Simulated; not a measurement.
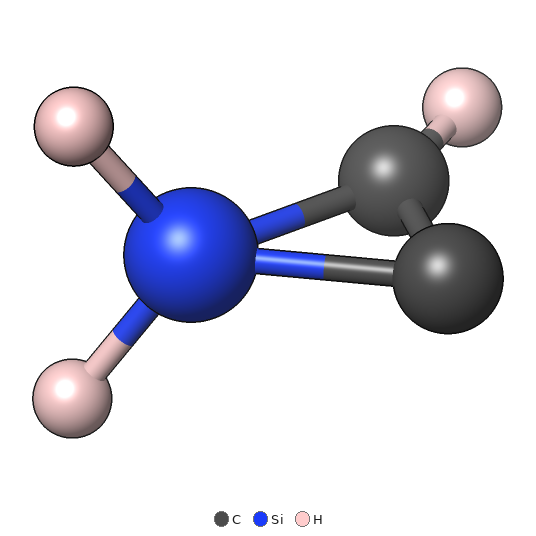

The structure as it stands in the input.

The calculation was set up as follows.

```yaml
crystal:
  periodic: [false, false, false]
  atoms:
    - {symbol: C, position_ang: [0.156863, 0.930039, 0.963653]}
    - {symbol: C, position_ang: [0.743340, -0.294517, 0.893105]}
    - {symbol: Si, position_ang: [-0.157915, 0.321354, -0.718187]}
    - {symbol: H, position_ang: [-1.538487, -0.130441, -1.155413]}
    - {symbol: H, position_ang: [0.552190, 0.905112, -1.924878]}
    - {symbol: H, position_ang: [0.057647, 1.707358, 1.745443]}
basis:
  gaussian: {orbitals: def2-TZVPD}
total_charge: -1
hamiltonian: {xc: pbe0, dispersion: d4}
relax: {f_tol: 0.005, max_steps: 200}
```

It was started with:

```sh
dft run in.yaml --threads 2 --pin off --events-out ev --progress --plain --max-ram 4352MiB
```

What the program printed (its end):

```
mean field -9992.67086689 eV, -367.2238810827 hartree, gradient 1.5e-5 eV, S^2 0.000000; 1 other end points of the search recorded, 0 dependent functions left out
the calculation of the forces begins
reference -9992.67089969 eV, -367.2238822880 hartree; 15, 15 occupied and 129, 129 virtual orbitals, 797 factors
Total energy: -9992.78307863 eV, -367.2280047880 hartree
Atom 0 at     0.155692     0.931086     0.958410 Å, force    -0.001186     0.000898     0.000612 eV/Å
Atom 1 at     0.725066    -0.281122     0.871052 Å, force     0.001397     0.000290    -0.002003 eV/Å
Atom 2 at    -0.164108     0.343993    -0.703730 Å, force     0.000328    -0.001161    -0.001742 eV/Å
Atom 3 at    -1.513496    -0.135529    -1.149888 Å, force    -0.001191     0.000996     0.001880 eV/Å
Atom 4 at     0.546112     0.889679    -1.906923 Å, force     0.001641    -0.000836     0.000429 eV/Å
Atom 5 at     0.064372     1.690797     1.734803 Å, force    -0.000990    -0.000188     0.000823 eV/Å
Dipole moment:    -0.294838     0.413752    -0.243587 e Å
```

Time and hardware: the PBE0-D4/def2-TZVPD run behind this (6 atoms in its input) took 16 s (wall time) on 2 threads of Arm Neoverse V2. The host was shared, and the program was a development build.
